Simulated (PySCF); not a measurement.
**Run report: C4H6F2S, NMR shielding calculation**

C4H6F2S, computed with GIAO CAM-B3LYP/pcSseg-1 NMR shielding, non-relativistic, gas phase (PySCF 2.14.0).

The geometry comes from this level: GFN2-xTB, coordinate held. Figures and captions count atoms from 1; the log counts them from 0 in places.

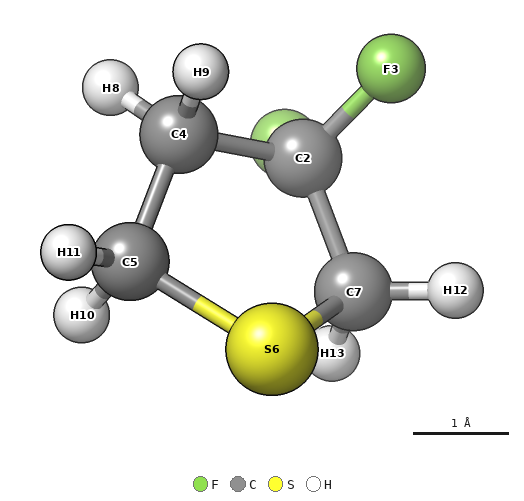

**Figure 1.** The structure (ball-and-stick view, seen at a tilt; atoms are numbered from 1 in the order of the input). Bond lengths as drawn: C–C 1.52 to 1.53 Å, C–F 1.36 to 1.37 Å, C–H 1.09 Å and C–S 1.81 to 1.82 Å.

The input
```
{"job": {"kind": "nmr", "xc": "CAM-B3LYP", "basis": "pcSseg-1", "every": 2, "pop": false}, "charge": 0, "multiplicity": 1}
F     -1.169201     1.361472     1.064914
C     -0.728605     0.717674    -0.057242
F     -1.262330     1.432758    -1.084623
C      0.802927     0.734310    -0.125829
C      1.305103    -0.668889     0.171881
S      0.101396    -1.779757    -0.625389
C     -1.256023    -0.717826    -0.058991
H      1.195719     1.467754     0.578313
H      1.083421     1.030389    -1.138080
H      1.308168    -0.879993     1.241928
H      2.289054    -0.863829    -0.244815
H     -2.105955    -0.825715    -0.729261
H     -1.543204    -0.999942     0.955001
```

The first line tells a small driver script what to run in PySCF; the rest is the geometry in Å.

Run on 1 CPU thread, shared host.

Command:
```bash
OMP_NUM_THREADS=1 python <driver script> task.json out
```

What the program printed
```
coarse grid: 11864 points
cycle   1  E = -753.5762420806  dE =  1.118e+00  |g| = 7.777e-01  |ddm| = 3.201e+00
cycle   2  E = -753.5346718701  dE =  4.157e-02  |g| = 1.006e+00  |ddm| = 1.010e+00
cycle   3  E = -753.6856730339  dE = -1.510e-01  |g| = 5.221e-02  |ddm| = 5.225e-01
cycle   4  E = -753.6861546933  dE = -4.817e-04  |g| = 2.690e-02  |ddm| = 6.368e-02
cycle   5  E = -753.6863070759  dE = -1.524e-04  |g| = 4.526e-03  |ddm| = 2.418e-02
cycle   6  E = -753.6863126381  dE = -5.562e-06  |g| = 1.112e-03  |ddm| = 6.042e-03
final grid: 112024 points
cycle   7  E = -753.7499795749  dE = -2.786e-05  |g| = 5.365e-03  |ddm| = 1.412e-02
cycle   8  E = -753.7499774747  dE =  2.100e-06  |g| = 6.614e-03  |ddm| = 7.279e-03
cycle   9  E = -753.7499850311  dE = -7.556e-06  |g| = 3.458e-04  |ddm| = 3.835e-03
cycle  10  E = -753.7499850485  dE = -1.744e-08  |g| = 1.800e-04  |ddm| = 3.578e-04
cycle  11  E = -753.7499850551  dE = -6.589e-09  |g| = 3.474e-05  |ddm| = 1.434e-04
cycle  12  E = -753.7499850554  dE = -2.588e-10  |g| = 7.543e-06  |ddm| = 4.772e-05
```

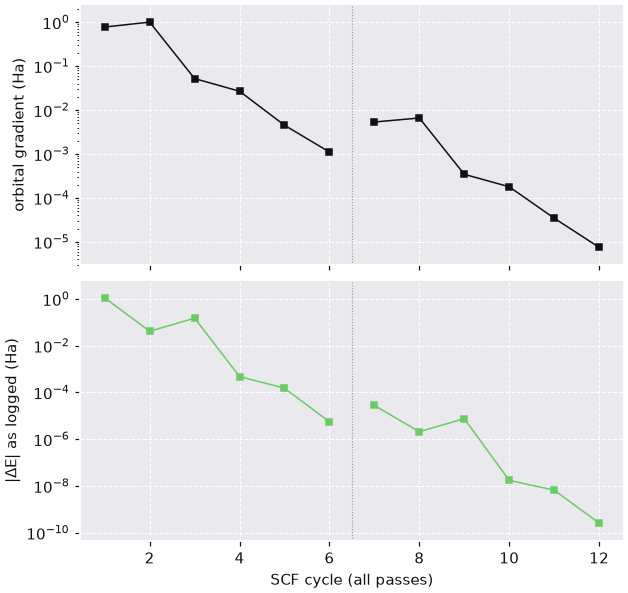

**Figure 2.** Convergence of the self-consistent field: orbital gradient and size of the energy change against the SCF cycle. The dotted line marks the change from a coarse to the final integration grid. The first 6 cycles use a coarse grid, the final grid takes over at cycle 7, and the field converges after 12 cycles in all.

```
converged SCF energy = -753.7499850554

GIAO shielding tensors (ppm)
atom      isotropic    diamagn.    paramagn.     s11        s22        s33       span
  0 F      274.527     474.580    -200.053    179.935    311.254    332.393    152.458
  1 C       42.481     240.831    -198.350     31.534     44.504     51.406     19.872
  2 F      276.750     473.565    -196.814    183.705    313.605    332.941    149.236
  3 C      137.638     249.044    -111.406    116.238    135.172    161.504     45.266
  4 C      149.512     249.049     -99.536    119.812    158.157    170.568     50.756
  5 S      482.895    1054.953    -572.058    263.023    424.899    760.763    497.740
  6 C      137.703     251.035    -113.331    112.376    132.170    168.564     56.189
  7 H       29.232      29.490      -0.258     25.067     27.779     34.850      9.782
  8 H       29.295      29.810      -0.515     25.011     28.555     34.318      9.307
  9 H       28.718      30.097      -1.379     23.235     27.161     35.757     12.522
 10 H       29.205      29.060       0.145     24.317     26.112     37.185     12.868
 11 H       28.571      28.919      -0.348     24.564     26.723     34.425      9.861
 12 H       28.443      29.885      -1.442     22.783     28.175     34.370     11.588
```

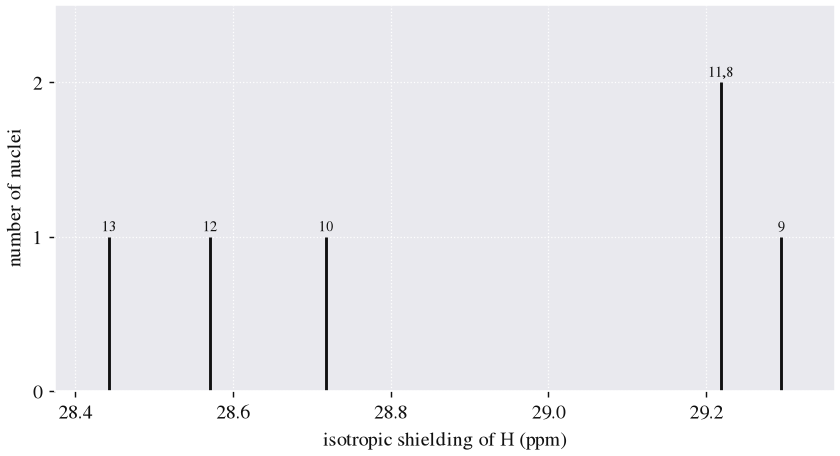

**Figure 3.** Isotropic shieldings of the hydrogen nuclei in this fixed geometry, labelled by atom number; shielding grows to the right, so chemical shift grows to the left. The least shielded is H13 (28.4 ppm), the most shielded H9 (29.3 ppm).

Results in brief

| quantity | value |
| --- | --- |
| outcome | converged |
| total energy | −753.749985 hartree |
| HOMO | −8.15 eV |
| LUMO | 1.63 eV |
| dipole moment | 1.69 D |
| isotropic shielding, F | 274.5 to 276.8 ppm |
| isotropic shielding, C | 42.5 to 149.5 ppm |
| isotropic shielding, S | 482.9 ppm |
| isotropic shielding, H | 28.4 to 29.3 ppm |
| wall time | 19 s |
| peak memory | 0.84 GiB |

Hardware: one thread of Arm Neoverse V1. The machine was shared with other jobs.
